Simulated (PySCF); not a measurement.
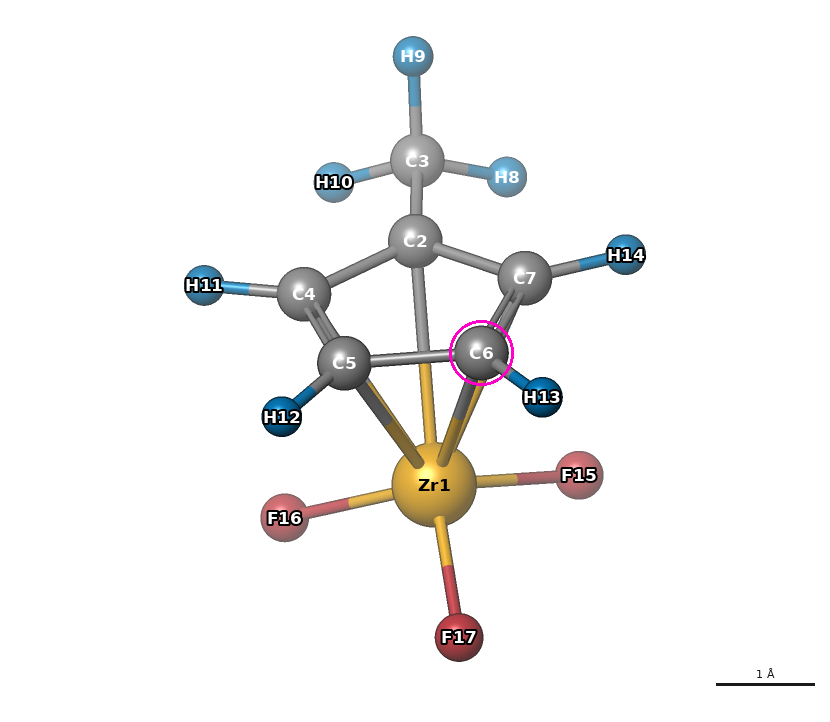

Orthographic view. Depth is shown by fading: the farther an atom, the more it takes the colour of the background. Charge 0, singlet. The computed structure is the end point of a PBE0-D3(BJ)/def2-SVP optimisation. No frequency run is at hand to confirm it as a minimum.

### Name the neighbours of the circled atom.

The circled atom is C6; it is bonded to Zr1, C5, C7, H13.

### Of C2 and C3, which is nearer the viewer?

C2; the bond to C3 points away from the viewer, so it looks shorter than its 1.50 Å.

### Which two atoms are farthest apart in space?

H9 and F17, 6.29 Å.

Time and hardware: the PBE0-D3(BJ)/def2-SVP geometry optimisation behind this (17 atoms in its input) needed 7.3 min of wall time on one thread of Arm Neoverse N1, with a peak memory of 0.89 GiB. The host was shared with other jobs.
